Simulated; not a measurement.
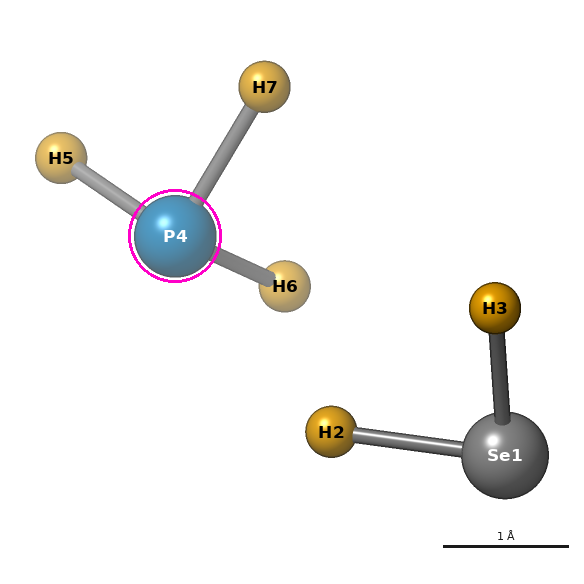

Orthographic view. Depth is shown by fading: the farther an atom, the more it takes the colour of the background. The computed structure is the end point of a PBE0-D4/def2-TZVP optimisation.

> Which atoms are bonded to the circled atom?

The circled atom is P4; it is bonded to H5, H6, H7.

> Of P4 and H5, which is nearer the viewer?

P4; the bond to H5 points away from the viewer, so it looks shorter than its 1.42 Å.

> Which atom is nearest the viewer?

H3, 2.5 Å in front of the mean position.

Cost: the PBE0-D4/def2-TZVP relaxation behind this (7 atoms in its input) took 13 s of wall time on 2 threads (processor not recorded). The program was a development build.
